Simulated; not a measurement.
# Offsets and T(E) for LiH/LiF, part 6 of 6

Is the second crystal in LiH/LiF a barrier for electrons, for holes, or both? The lead is LiH rock salt(001) and the layer set into it LiF rock salt(001), on a common net of side 2.878 Å (+1.5 % and +0.0 % against typed lattice constants near PBE's). Layer spacings come from each crystal relaxed along the normal on that net, and the joins take the mean spacing. The first steps treat the bulk crystals alone. r2SCAN has lattice constants of its own, so the true strain differs.

r2SCAN DFT, plane waves, PAW files (the session's first sound run).

So far. Step 11 (Aligning the bands): The valence offset is -4.07 eV. Inside the windows the averaged potential varies by 9.0e-4 eV at most, within the program's limit of 0.03 eV. By hand: the valence edge lies +0.136 eV from the mean potential in the first crystal and -1.335 eV in the second, and the means differ by -2.603 eV across the join, so the offset is (-1.335) − (+0.136) + (-2.603) = -4.073 eV. Step 13 (Relaxing the interfaces): The largest force component on a free atom ends at 0.013 eV/Å.

The structure was built from a prototype and need not be the compound's stable phase.

### Step 14. T(E) with relaxed joins, stack LiH 9 / LiF 8, barrier thickness 15.77 Å

This step: r2SCAN DFT, plane waves, PAW files; ballistic transmission by layer matching, the first crystal as both leads.

T(E) again on the relaxed positions.

File input.yaml:

```yaml
crystal:
  lattice:
    - [2.878, 0.0, 0.0]
    - [0.0, 2.878, 0.0]
    - [1.439, 1.439, 33.6920124953]
  atoms:
    - { symbol: H, position: [-0.0002446857, -0.0002446857, 0.0004904365] }
    - { symbol: Li, position: [0.4999281474, 0.4999281474, 0.0001446534] }
    - { symbol: H, position: [0.4704251879, 0.4704251879, 0.0591496242] }
    - { symbol: Li, position: [-0.0295748121, -0.0295748121, 0.0591496242] }
    - { symbol: H, position: [-0.0591496243, -0.0591496243, 0.1182992485] }
    - { symbol: Li, position: [0.4408503757, 0.4408503757, 0.1182992485] }
    - { symbol: H, position: [0.4112755636, 0.4112755636, 0.1774488727] }
    - { symbol: Li, position: [-0.0887244364, -0.0887244364, 0.1774488727] }
    - { symbol: H, position: [-0.1182992485, -0.1182992485, 0.2365984969] }
    - { symbol: Li, position: [0.3817007515, 0.3817007515, 0.2365984969] }
    - { symbol: H, position: [0.3521259394, 0.3521259394, 0.2957481212] }
    - { symbol: Li, position: [-0.1478740606, -0.1478740606, 0.2957481212] }
    - { symbol: H, position: [-0.1774488727, -0.1774488727, 0.3548977454] }
    - { symbol: Li, position: [0.3225511273, 0.3225511273, 0.3548977454] }
    - { symbol: H, position: [0.2929763151, 0.2929763151, 0.4140473697] }
    - { symbol: Li, position: [-0.2070236849, -0.2070236849, 0.4140473697] }
    - { symbol: H, position: [-0.2363538112, -0.2363538112, 0.4727065574] }
    - { symbol: Li, position: [0.2634733557, 0.2634733557, 0.4730523404] }
    - { symbol: F, position: [0.2339807085, 0.2339807085, 0.5320353406] }
    - { symbol: Li, position: [-0.2660732365, -0.2660732365, 0.5321440984] }
    - { symbol: F, position: [-0.2952620912, -0.2952620912, 0.5905241938] }
    - { symbol: Li, position: [0.2047408462, 0.2047408462, 0.5905182982] }
    - { symbol: F, position: [0.175525361, 0.175525361, 0.6489522174] }
    - { symbol: Li, position: [-0.3244741562, -0.3244741562, 0.648950415] }
    - { symbol: F, position: [-0.3536900317, -0.3536900317, 0.7073819215] }
    - { symbol: Li, position: [0.1463087531, 0.1463087531, 0.7073838326] }
    - { symbol: F, position: [0.1170915348, 0.1170915348, 0.7658150724] }
    - { symbol: Li, position: [-0.38290725, -0.38290725, 0.7658131612] }
    - { symbol: F, position: [-0.4121238579, -0.4121238579, 0.8242447765] }
    - { symbol: Li, position: [0.0878756593, 0.0878756593, 0.8242465789] }
    - { symbol: F, position: [0.0586635943, 0.0586635943, 0.8826728001] }
    - { symbol: Li, position: [-0.4413393432, -0.4413393432, 0.8826786956] }
    - { symbol: F, position: [-0.4705792055, -0.4705792055, 0.9411616533] }
    - { symbol: Li, position: [0.0294747395, 0.0294747395, 0.9410528954] }
kpoints:
  mp_grid: { grid: [8, 8, 1] }
scf:
  occupations: { method: fixed }
  max_iter: 120
hamiltonian:
  xc: r2scan
output:
  eigenvalues: true
  dos: null
  transmission:
    leads: [[8, 10]]
    kpoints: [[0.0, 0.0], [0.5, 0.5]]
    e_range: [-1.5, 5.4]
    de: 0.09
  write_potential: true
  write_density: true
  volumetric_format: npy
checkpoint:
  write: relaxed.run
  compress: false
  write_wavefunctions: false
```

Run with:

```sh
> dft run input.yaml --threads 4 --pin off --max-ram 10240MiB --backend cpu --events-out ev --progress --plain --runs-dir out
```

Numbers of over 12 decimals in the logs are rounded to 6 here.

The log of the run:

```text
Warning: the atoms were moved onto the symmetric positions of the space group found under crystal.symmetry.tolerance 1.0e-5 (fractional; no operation is sought that the atoms, as they stand in a round, miss by more than twice it, and no atom is moved by as much as it), and the run uses the moved positions. Before a round's move an operation carried an atom to 1.32e-5 Å from where it should land, the largest such dist [...]
[...]
Crystal: 34 atoms, lattice volume = 279.067 Å³
Basis set: ecut = 500 eV, 7175 PW (Γ), exchange–correlation on 96×96×1000 points (64 copies of the dense FFT grid, shifted against one another)
Bands: 92, of which v1, the nominal top of the filled ones, is band 58 counted from 1 (57 counted from 0)
Symmetry: 4 space group operations
k-points: 21 of 64
[...]
SCF iter   1: F=—  HF=-10143.982741 eV  |F-HF|=—  |Δ(HF+E_count)|=         —  Δρ=5.74e-3  dr2=1.05e-1  dr2_τ=2.78e-1  ethr=1.77e-3  ⟨swp⟩=4.5  Hψ=6712  notcnv=0  defer=643
[...]
SCF iter   8: F=-10144.646317 eV  HF=-10144.646317 eV  |F-HF|=8.97e-9  |Δ(HF+E_count)|=   6.30e-8  Δρ=3.16e-6  dr2=3.18e-8  dr2_τ=6.70e-10  ethr=8.62e-11  ⟨swp⟩=16.2  Hψ=14038  notcnv=0
SCF 1 converged in 8 iterations: F = -10144.646317 eV  dr2 = 3.18e-8
[...]
transmission: 11 of 92 steps passed
transmission: 19 of 92 steps passed
[...]
transmission: 92 of 92 steps passed
SCF converged after 8 iterations
Free energy (F): -10144.646317 eV
[...]
Internal energy: -10144.646317 eV  (E = F + TS)
E sigma→0 (E₀):  -10144.646317 eV
Fermi energy:    2.185877 eV
[...]
--- Band table (eV; the first three rows and the last of 21) ---
  k-point 0: bands = [... 54 lower, -0.5677, 0.3005, 1.2169, 2.0180, 6.4290, 7.3353, 8.4177, 8.4587, ... 30 higher]
  k-point 1: bands = [... 54 lower, -0.4533, 0.3780, 1.2390, 1.9677, 6.6985, 7.5338, 8.5818, 8.6950, ... 30 higher]
  k-point 2: bands = [... 54 lower, -0.1902, 0.4987, 1.1590, 1.6571, 7.4655, 7.9681, 8.5163, 8.9765, ... 30 higher]
  k-point 20: bands = [... 54 lower, 2.1304, 2.1319, 2.1858, 2.1859, 5.9096, 5.9096, 6.2005, 6.2005, ... 30 higher]
--- Transmission ---
  basis      : 89 plane waves across, 46 finite elements along
  points     : 2, as listed
[...]
channels       : 0.000000e0 a spin
[...]
slowest decay  : 0.1916 /Å at (0.0000, 0.0000)
  junction   : crystal 0 to crystal 0, 8.27 to 39.97 Å
    transmission   : 0.000000e0 a spin
[...]
```

Elapsed: 25 s, on 4 threads of Intel Xeon Platinum 8259CL at 2.50GHz (Skylake/Cascade Lake), shared host; peak memory 1.9 GiB; 97 s of CPU time.

This step gave:

```
potential step in the lower lead : 1 meV
```

One spin. Transmission, mean over the listed wavevectors against energy, zero at the highest filled level on the SCF mesh:

| energy (eV) | transmission, mean over the listed wavevectors |
| --- | --- |
| -1.500 | 1.2e-13 |
| -0.960 | 1.4e-14 |
| -0.510 | 6.5e-15 |
| 0.030 | 3.1e-15 |
| 0.480 | 0 |
| 1.020 | 0 |
| 1.470 | 0 |
| 2.010 | 0 |
| 2.460 | 0 |
| 3.000 | 0 |
| 3.540 | 0 |
| 3.990 | 4.4e-10 |
| 4.530 | 2.3e-8 |
| 4.980 | 3.2e-7 |

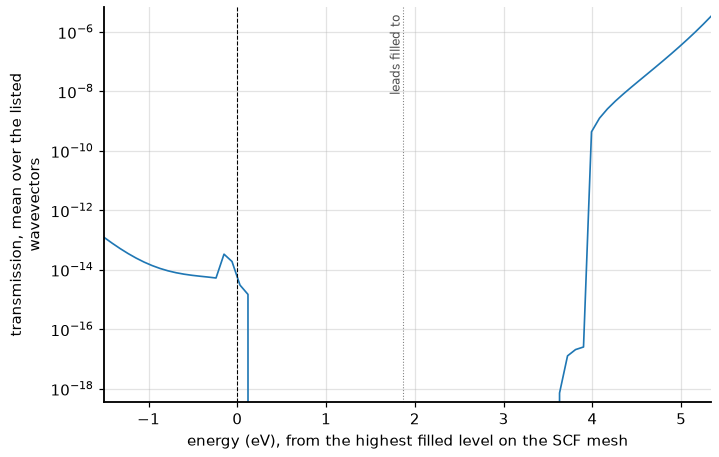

Transmission, mean over the listed wavevectors, plotted against energy.

At the listed wavevectors the lead's channels close after +0.12 eV and open again at +3.63 eV (grid energies). At +3.83 eV, 0.2 eV over the upper of these grid energies, the mean transmission is 2.2e-17, and at -0.08 eV it is 2.2e-14. In the worse lead the potential repeats within 1 meV, which the program lets pass.

### Step 15. Band offsets on the relaxed joins

This step: Band offsets by the line-up of averaged potentials, r2SCAN DFT, plane waves, PAW files.

The spacings at the joins set the interface dipole, so the alignment is repeated on the relaxed stack.

File align.yaml:

```yaml
offset:
  left: { bulk: { run: LiH.run }, window: [6.471, 10.457], period: 1.9929 }
  right: { bulk: { run: LiF.run }, window: [23.346, 27.285], period: 1.9695 }
  interface: { run: relaxed.run, axis: 3 }
```

Run with:

```sh
> dft align-bands align.yaml -- --threads 4 --pin off
```

The log of the run:

```text
valence offset -4.175 eV, conduction offset +2.423 eV (right less left)
[...]
line-up -2.7045 eV
```

The job ended after 0.1 s (4 threads).

This step gave:

```
valence-band offset                            : -4.175 eV
conduction-band offset                         : 2.423 eV
line-up of the mean potentials                 : -2.704 eV
climb of the potential across the left window  : 5.02e-4 eV
climb of the potential across the right window : 5.42e-5 eV
```

The valence offset is -4.18 eV. Inside the windows the averaged potential varies by 0.005 eV at most, within the program's limit of 0.03 eV. By hand: the valence edge lies +0.136 eV from the mean potential in the first crystal and -1.335 eV in the second, and the means differ by -2.704 eV across the join, so the offset is (-1.335) − (+0.136) + (-2.704) = -4.175 eV.

### Step 16. The same cell, other settings: output.transmission.temperature = 900.0

This step: r2SCAN DFT, plane waves, PAW files; ballistic transmission by layer matching, the first crystal as both leads; changed: output.transmission.temperature = 900.0.

System of this step: LiH (9) / LiF (2). The cell holds 22 atoms: 9 H, 11 Li and 2 F. Its edges and angles: a = 2.878 Å, b = 2.878 Å, c = 21.969 Å, α = 86.2°, β = 86.2°, γ = 90.0°. Regions: 0: LiH, 18 atoms (9 H and 9 Li); 1: LiF, 4 atoms (2 F and 2 Li). The structure's axis is c.

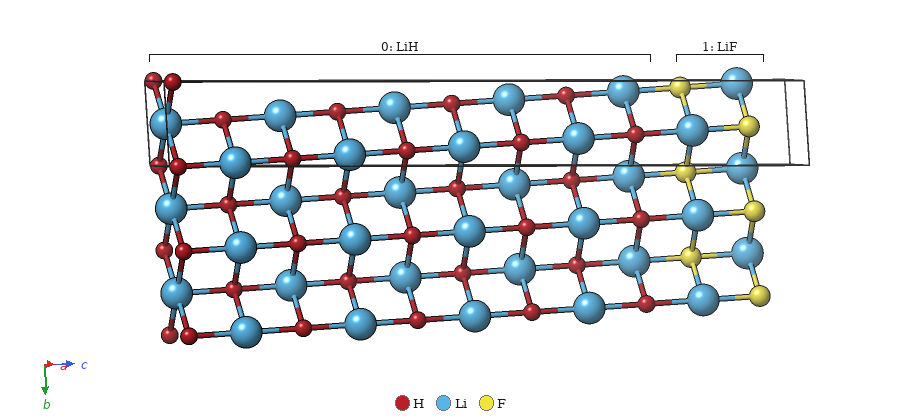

The cell of this step (hydrogen red, lithium blue, fluorine yellow). 1×3×1 cells are drawn. Some periodic images of atoms are drawn too.

This run repeats an earlier one, its twin (the barrier run, LiH 9 / LiF 2), with one setting changed (output.transmission.temperature; files written aside). It is meant to test how the leads' temperature enters. Where the input is shown as a difference, that is against the step before, not the twin.

File input.yaml:

```yaml
crystal:
  lattice:
    - [2.878, 0.0, 0.0]
    - [0.0, 2.878, 0.0]
    - [1.439, 1.439, 21.8748748061]
  atoms:
    - { symbol: H, position: [0.0, 0.0, 0.0] }
    - { symbol: Li, position: [0.5, 0.5, 0.0] }
    - { symbol: H, position: [0.4544484278, 0.4544484278, 0.0911031444] }
    - { symbol: Li, position: [-0.0455515722, -0.0455515722, 0.0911031444] }
    - { symbol: H, position: [-0.0911031444, -0.0911031444, 0.1822062889] }
    - { symbol: Li, position: [0.4088968556, 0.4088968556, 0.1822062889] }
    - { symbol: H, position: [0.3633452834, 0.3633452834, 0.2733094333] }
    - { symbol: Li, position: [-0.1366547166, -0.1366547166, 0.2733094333] }
    - { symbol: H, position: [-0.1822062889, -0.1822062889, 0.3644125777] }
    - { symbol: Li, position: [0.3177937111, 0.3177937111, 0.3644125777] }
    - { symbol: H, position: [0.2722421389, 0.2722421389, 0.4555157222] }
    - { symbol: Li, position: [-0.2277578611, -0.2277578611, 0.4555157222] }
    - { symbol: H, position: [-0.2733094333, -0.2733094333, 0.5466188666] }
    - { symbol: Li, position: [0.2266905667, 0.2266905667, 0.5466188666] }
    - { symbol: H, position: [0.1811389945, 0.1811389945, 0.637722011] }
    - { symbol: Li, position: [-0.3188610055, -0.3188610055, 0.637722011] }
    - { symbol: H, position: [-0.3644125777, -0.3644125777, 0.7288251554] }
    - { symbol: Li, position: [0.1355874223, 0.1355874223, 0.7288251554] }
    - { symbol: F, position: [0.0903026737, 0.0903026737, 0.8193946527] }
    - { symbol: Li, position: [-0.4096973263, -0.4096973263, 0.8193946527] }
    - { symbol: F, position: [-0.4547152514, -0.4547152514, 0.9094305028] }
    - { symbol: Li, position: [0.0452847486, 0.0452847486, 0.9094305028] }
kpoints:
  mp_grid: { grid: [8, 8, 1] }
scf:
  occupations: { method: fixed }
  max_iter: 120
hamiltonian:
  xc: r2scan
output:
  eigenvalues: true
  transmission:
    leads: [[8, 10]]
    kpoints: [[0.0, 0.0], [0.5, 0.5]]
    e_range: [-1.5, 5.4]
    de: 0.09
    temperature: 900.0
  write_potential: true
  write_density: true
  volumetric_format: npy
```

Run with:

```sh
> dft run input.yaml --threads 4 --pin off --max-ram 10240MiB --backend cpu --events-out ev --progress --plain --runs-dir out
```

The log of the run:

```text
[...]
Crystal: 22 atoms, lattice volume = 181.187 Å³
Basis set: ecut = 500 eV, 4627 PW (Γ), exchange–correlation on 96×96×648 points (64 copies of the dense FFT grid, shifted against one another)
Bands: 50, of which v1, the nominal top of the filled ones, is band 28 counted from 1 (27 counted from 0)
Symmetry: 4 space group operations
k-points: 21 of 64
[...]
SCF iter   1: F=—  HF=-4034.269075 eV  |F-HF|=—  |Δ(HF+E_count)|=         —  Δρ=4.79e-3  dr2=4.26e-2  dr2_τ=8.33e-2  ethr=1.77e-3  ⟨swp⟩=4.6  Hψ=3793  notcnv=0  defer=389
[...]
SCF iter   7: F=-4034.687621 eV  HF=-4034.687621 eV  |F-HF|=1.15e-8  |Δ(HF+E_count)|=   3.89e-7  Δρ=3.31e-6  dr2=2.16e-8  dr2_τ=1.97e-10  ethr=1.79e-10  ⟨swp⟩=15.4  Hψ=7107  notcnv=0
SCF 1 converged in 7 iterations: F = -4034.687621 eV  dr2 = 2.16e-8
[...]
transmission: 11 of 60 steps passed
transmission: 19 of 60 steps passed
[...]
transmission: 60 of 60 steps passed
Second SCF, for the conductance: iteration 1, dr2 3.088e-8 eV
Second SCF, for the conductance: iteration 2, dr2 9.021e-9 eV
transmission: 11 of 60 steps passed
transmission: 19 of 60 steps passed
[...]
transmission: 60 of 60 steps passed
SCF converged after 7 iterations
Free energy (F): -4034.687621 eV
[...]
Internal energy: -4034.687621 eV  (E = F + TS)
E sigma→0 (E₀):  -4034.687621 eV
Fermi energy:    0.973776 eV
[...]
--- Band table (eV; the first three rows and the last of 21) ---
  k-point 0: bands = [... 24 lower, -1.7260, -0.9366, 0.0256, 0.7934, 5.2475, 6.0615, 7.6575, 8.4405, ... 18 higher]
  k-point 1: bands = [... 24 lower, -1.6360, -0.8384, 0.0336, 0.7495, 5.5029, 6.2821, 7.6498, 8.4054, ... 18 higher]
  k-point 2: bands = [... 24 lower, -1.4032, -0.6922, -0.0617, 0.4468, 6.2493, 6.7614, 7.3421, 7.7470, ... 18 higher]
  k-point 20: bands = [... 24 lower, 0.9217, 0.9249, 0.9731, 0.9738, 4.6972, 4.6981, 4.9934, 4.9965, ... 18 higher]
--- Transmission ---
  basis      : 89 plane waves across, 30 finite elements along
  points     : 2, as listed
  filling    : by a second SCF (2 iterations) under fermi_dirac of width 0.077556 eV on a mesh of 8 x 8 x 5, whose Fermi level is 2.874688 eV
[...]
channels       : 0.000000e0 a spin
    conductance    : 3.4598e5 S/m² at 900 K; may be off by some 0.0 % by where its bands' edges are placed
    slowest decay  : 0.1919 /Å at (0.0000, 0.0000)
  junction   : crystal 0 to crystal 0, 8.27 to 28.15 Å
    transmission   : 0.000000e0 a spin
    conductance    : 8.4093e1 S/m² at 900 K (8.8065e1 on every other energy)
    error estimate : 4.7 % from the energy spacing and 21.9 % from band edges of the leads and from resonances (wavevectors taken as independent; lower de), 3.4 % from the steps of its leads' Hamiltonians or their offsets (lay more layers)
    resistance     : 1.1889e10 Ω µm² beyond half of each lead's own
```

Elapsed: 34 s, on 4 threads; peak memory 1.5 GiB.

This step gave:

```
free energy                      : -4034.6876 eV
Fermi energy                     : 0.9738 eV
gap on the k-mesh                : 3.723 eV
potential step in the lower lead : 1.2 meV
```

One spin. Transmission, mean over the listed wavevectors against energy, zero at the Fermi level of the second SCF:

| energy (eV) | transmission, mean over the listed wavevectors |
| --- | --- |
| -3.041 | 0.00336 |
| -2.501 | 0.00201 |
| -1.961 | 0.00152 |
| -1.511 | 0 |
| -0.971 | 0 |
| -0.521 | 0 |
| 0.019 | 0 |
| 0.469 | 0 |
| 1.009 | 0 |
| 1.459 | 0 |
| 1.999 | 1.1e-4 |
| 2.539 | 0.0141 |
| 2.989 | 0.0239 |

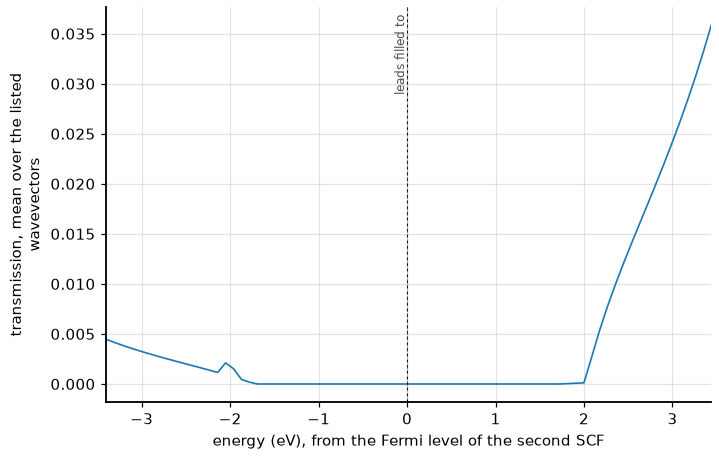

Transmission, mean over the listed wavevectors, plotted against energy.

At the Fermi level of the second SCF the transmission is 0. At the computed energies it stays below 0.01 from -3.40 to 2.27 eV, and perhaps beyond the range computed.

### Step 17. Summary of results

```
valence-band offset (barrier less lead)    : -4.07 eV
conduction-band offset (barrier less lead) : 2.52 eV
valence-band offset, relaxed joins         : -4.18 eV
conduction-band offset, relaxed joins      : 2.42 eV
```

On joins as laid the valence offset is -4.07 eV and the conduction offset +2.52 eV. The second crystal's gap straddles the lead's (type I), so it is a barrier for electrons and for holes. Relaxing the joins leaves the cell's gap unchanged within 5 meV. The offsets join the lowest edges, whatever their valley, so carriers of one wavevector can meet a higher barrier. On relaxed joins the offsets are -4.18 and +2.42 eV, of the same type. r2SCAN still narrows gaps, if less than LDA and GGA do, and that error enters the offsets. The transmission is the mean over the listed wavevectors alone, without spin-orbit coupling.

[Logs are printed without paths, hosts, clocks, repeated set-up lines and the standing remarks that a program may print on its own settings, such as how far it seeks lower states.]

[Hosts, paths, dates, database ids (printed as entryN), source tags and the programs' standing remarks are cut or masked in the printed files.]
